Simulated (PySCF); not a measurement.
```xyz
11

O    -0.7396    1.6035    0.4443
C     0.0163    0.4532    0.5927
C     1.2120    0.1911   -0.3383
O     0.7553   -1.1296   -0.6091
C    -0.4936   -0.8837    0.0283
H    -0.9859    1.6881   -0.4840
H     0.2856    0.3885    1.6575
H     1.1990    0.8417   -1.2368
H     2.2255    0.2121    0.0968
H    -0.7725   -1.6773    0.7420
H    -1.3245   -0.7494   -0.6941
```

Geometry: PBE0-D3(BJ)/def2-SVP.

Computed with PBE0/def2-SVPD, SCF density, gas phase in PySCF.

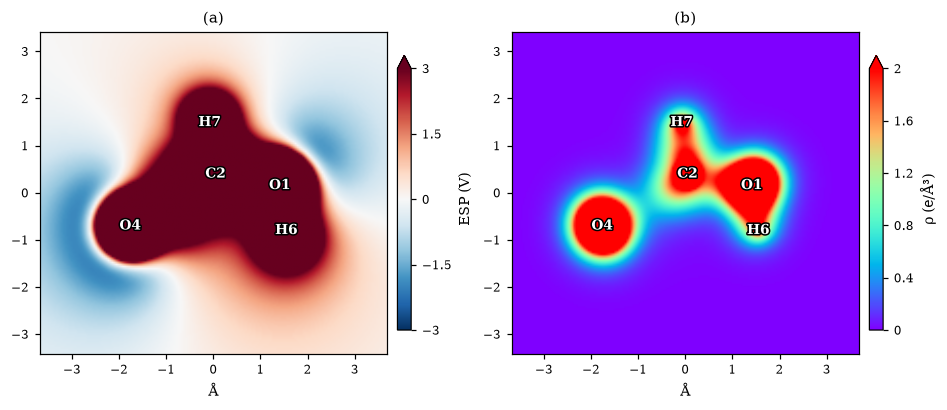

C₃H₆O₂ (SMILES OC1COC1). (a) molecular electrostatic potential; (b) electron density on the plane of atoms C2, O1 and H6.

Q: Interpret the plot.

A: Atoms in the plane: O, C and H. C–O (1.38 Å): the density is about 2.2 e/Å³ at the midpoint, with its minimum of 1.8 e/Å³ about 0.5 Å from C. O–H (0.96 Å): the density is about 3.7 e/Å³ at the midpoint. C–H (1.10 Å): ρ at the midpoint is about 2 e/Å³. Outside the dense part of the molecule the potential is most negative (−2.0 V) near O4.

Cost: the TDDFT PBE0/def2-SVPD run behind this (11 atoms in its input) took 53 s of wall time on one thread (processor not recorded).
